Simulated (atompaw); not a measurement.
## Cr: pseudopotential generation

Chromium (Cr, Z = 24), core [Ne] 3s2, reference valence 3p6 3d5 4s0 4p1, valence charge 12. Computed at this level: PAW (atompaw) potential, PBEsol, scalar-relativistic, made with atompaw 4.2.0.5.

### The input
```
Cr 24
GGA-PBESOL scalarrelativistic loggrid 1500 logderivrange -5 5 251
4 4 3 0 0 0
4 0 0
4 1 1
3 2 5
0 0 0
c
c
c
v
c
v
v
v
2
2.30 2.05 1.55 1.35
y
0.1
n
n
y
0.2
n
custom polynom2 7 10 vanderbiltortho sinc
3 -0.5 ultrasoft
2.10
2.10
1.40
1.80
2.30
2.30
```

The lines that ask for output files, and the closing END, are left off the end of the input.

Launched with:
```bash
atompaw < Cr.input > Cr.log
```

### Log
```
 Completed calculations for Cr (AE)

 Exchange-correlation type: GGA, Perdew-Burke-Ernzerhof modified (PBEsol)

 Radial integration grid is logarithmic
 r0 =   3.4351539E-04 h =   8.2443693E-03   n =      1500 rmax =   8.0000000E+01

 Scalar relativistic calculation

 AEatom converged in  44 iterations
   nz     =  24.00
   delta  =       8.251298602590E-17

 All Electron Orbital energies:
  n  l      occupancy      energy
  1  0      2.0000000E+00 -4.3185979E+02
  2  0      2.0000000E+00 -4.9068338E+01
  3  0      2.0000000E+00 -5.5249811E+00
  4  0      0.0000000E+00 -3.6359093E-01
  2  1      6.0000000E+00 -4.1274493E+01
  3  1      6.0000000E+00 -3.4363493E+00
  4  1      1.0000000E+00 -1.2685513E-01
  3  2      5.0000000E+00 -3.1490102E-01

 Total energy
   Total                    :    -2098.67481815674773

 ---
 Completed calculations for Cr (SC)

 Exchange-correlation type: GGA, Perdew-Burke-Ernzerhof modified (PBEsol)

 Radial integration grid is logarithmic
 r0 =   3.4351539E-04 h =   8.2443693E-03   n =      1500 rmax =   8.0000000E+01

 Scalar relativistic calculation

 SCatom converged in   1 iterations
   nz     =  24.00
   delta  =       6.693588012362E-17

 Valence Electron Orbital energies:
  n  l      occupancy      energy
   4  0      0.0000000E+00 -3.6359093E-01
   3  1      6.0000000E+00 -3.4363493E+00
   4  1      1.0000000E+00 -1.2685513E-01
   3  2      5.0000000E+00 -3.1490102E-01

 Total energy
   Total                    :    -2098.67481816136979
   Valence                  :     -195.38832021466095

 PAW parameters:
       lmax =            2
         rc =    2.3089742237199467
        irc =         1070
   rc_shape =    2.0572373585290786
    rc_vloc =    1.5542628984218507
    rc_core =    1.3509578809812490
   Vloc: Non norm-conserving form with l= 3;e=  -5.0000E-01
   Projector type: improved polynomial pseudization + Vanderbilt ortho.
   Sinc^2 compensation charge shape zeroed at   2.0572E+00

 Number of basis functions     6
 No.   n  nodes  l      Energy         Cp coeff         Occ
  1    4    3    0   -0.3635909E+00  0.1019318E+04  0.0000000E+00
  2  999    4    0    0.1000000E+00  0.2078600E+03  0.0000000E+00
  3    3    1    1   -0.3436349E+01 -0.1035450E+01  0.6000000E+01
  4    4    2    1   -0.1268551E+00  0.1130065E+03  0.1000000E+01
  5    3    0    2   -0.3149010E+00 -0.1879578E+02  0.5000000E+01
  6  999    1    2    0.2000000E+00 -0.1261612E+01  0.0000000E+00

 Eigenvalues of overlap operator (in the basis of projectors):
    1        8.74633082E-01
    2        1.48040200E+00
    3        2.77881617E+00
    4        1.40655970E+03
    5        1.02321278E+04
    6        1.28034784E+04

 Orbital leakage outside PAW augmentation regions
   orb  is_core?  %out_of_sphere
   1 0    T          -0.00
   2 0    T           0.00
   3 0    T           0.20
   4 0    F          78.51
   2 1    T           0.00
   3 1    F           0.68
   4 1    F          93.56
   3 2    F          15.08

 Summary of PAW energies
   Total valence energy     :   -195.38835379325471
   Smooth energy            :      8.52428816632528
   One center               :   -203.91264195957999
   Smooth kinetic           :     22.29381320411314
   Vloc energy              :     -9.66465509128694
   Smooth exch-corr         :     -7.59560965276109
   One-center xc            :    -87.35722625310856
```

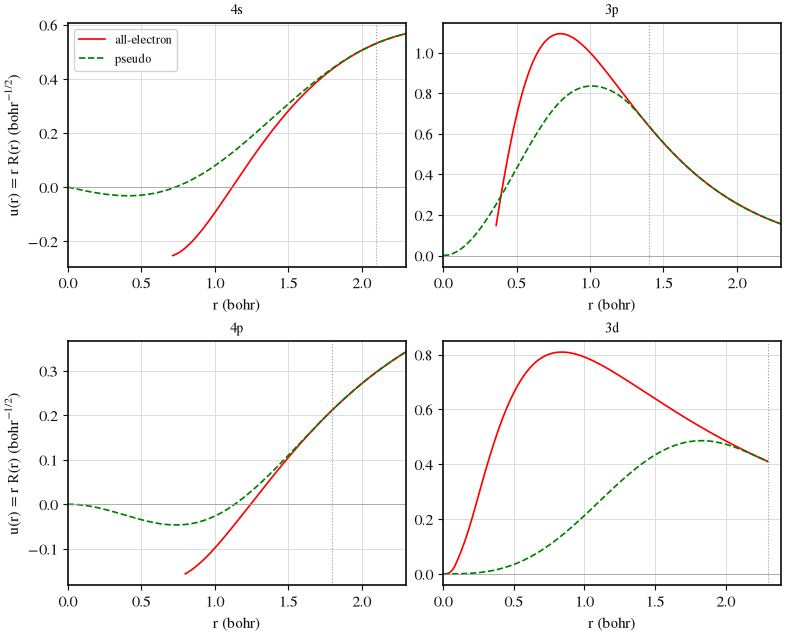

Figure 1. Pseudo-waves (dashed) against the all-electron radial functions (solid). Dotted lines mark the matching radii. The innermost oscillations of some all-electron curves aren't drawn. Pseudo-waves: 4s has a node at about 0.7 bohr; 3p has no node; 4p has a node at about 1.1 bohr; 3d has no node. A node in 4p is allowed, since a lower shell of the same l is also in the valence. The node in 4s is a flaw: the lowest valence state of a channel should be nodeless.

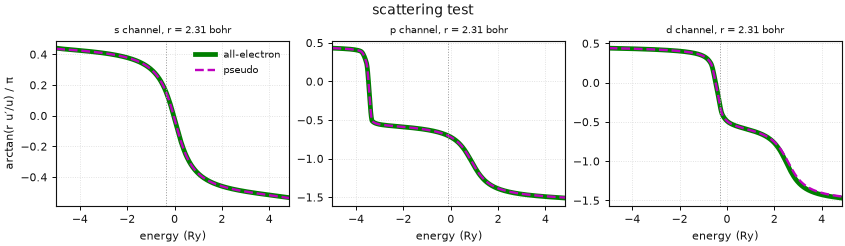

Figure 2. Unwrapped phase arctan(r u′/u) in units of π against energy, all-electron (solid) and pseudo (dashed); the pseudo phase is matched to the all-electron one at the reference energy. Here u = r R(r). A near-vertical step is a level narrower than the spacing of the points behind the curves. The dotted line marks the reference energy of the channel.

- Ghost states: the plot shows none: the two phases stay within 0.18 rad of each other in all channels drawn. The separate test gives: ghost state below the valence levels: s at -86.7 eV. The bound ghosts lie below the range of the plot.
- First channel to depart above its reference energy: the d channel: its phase error passes 0.05 rad 2.4 Ry above its reference energy, while s stays within 0.05 rad to the top of the range.

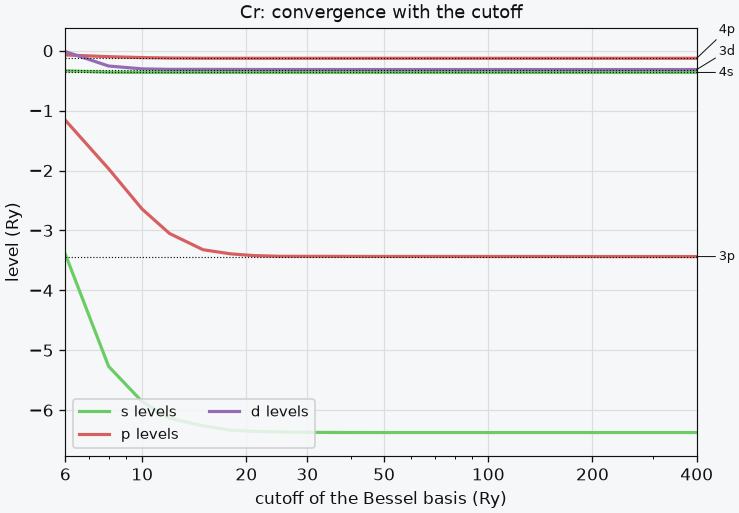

Figure 3. The pseudo-atom Hamiltonian at the reference potential is diagonalised in spherical Bessel functions (20 bohr box) up to the cutoff. Curves: the lowest levels of each channel that holds a bound state. Dotted lines: the all-electron valence levels.

- Ghost states: ghost state below the valence levels: s at -86.7 eV. A ghost is a state of the pseudo-atom that lies below a valence level of its channel, or is bound in a channel without one, and matches no all-electron valence level; bound levels above the valence ones can be real empty states. In Ry: s -6.37.
- Onset of the ghost: the lowest s curve lies clearly below the lowest valence level of its channel already at the lowest cutoff, 6 Ry, and ends at -6.37 Ry.
- All-electron valence levels: 4s: -0.36 Ry; 3p: -3.4 Ry; 4p: -0.13 Ry; 3d: -0.31 Ry.

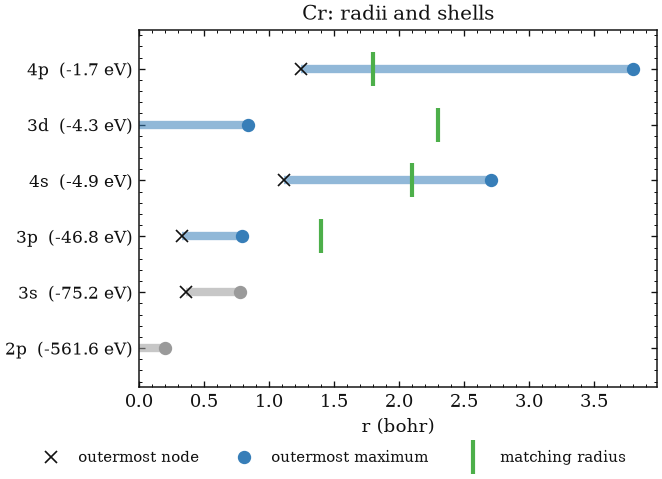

Figure 4. Outer shells of the all-electron reference atom: each bar runs from the outermost node (or the nucleus) to the outermost maximum of u(r); the tick is the radius chosen for the pseudo-wave. Shells without a tick have no pseudo-wave of their own. Levels, nodes and maxima are from ld1.x, scalar-relativistic.

- Radii against the shells: 3p: 1.40 bohr, outside the maximum; 4s: 2.10 bohr, between node and maximum; 3d: 2.30 bohr, outside the maximum; 4p: 1.80 bohr, between node and maximum.

### Results in brief

- outcome: generated, with a ghost state
- cutoffs needed: 70 Ry and 260 Ry (the cutoffs, on a coarse ladder, from which the occupation-weighted sum of valence levels, in a spherical-Bessel basis at the reference potential, stays within 10 and 1 mRy of its value at 400 Ry); ghost states and empty shells don't enter this sum
- ghost test: ghost state below the valence levels: s at -86.7 eV (spherical-Bessel basis up to 400 Ry, 20 bohr box)
- lowest eigenvalue of the overlap operator S in a Bessel basis (separate test): 0.42 (s channel)
- overlap eigenvalues printed by atompaw (projector basis): 0.875, 1.48, 2.78, 1.41e+03, 1.02e+04, 1.28e+04
- share of each valence orbital outside the PAW sphere: 4s 79 %, 3p 1 %, 4p 94 %, 3d 15 %
- range over which the phases arctan(r u′/u) at the test radius agree within 0.05 rad (a looser test near the poles than one of phase shifts): s: over the whole range computed; p: over the whole range computed; d: up to about 2.0 Ry
- valence energy, all-electron and PAW: −195.3883 and −195.3884 Ry
- hardware: 1 CPU thread, shared host
- wall time: 5.3 s

### Notes

The potential has a bound ghost state, so it can't be used as it stands.
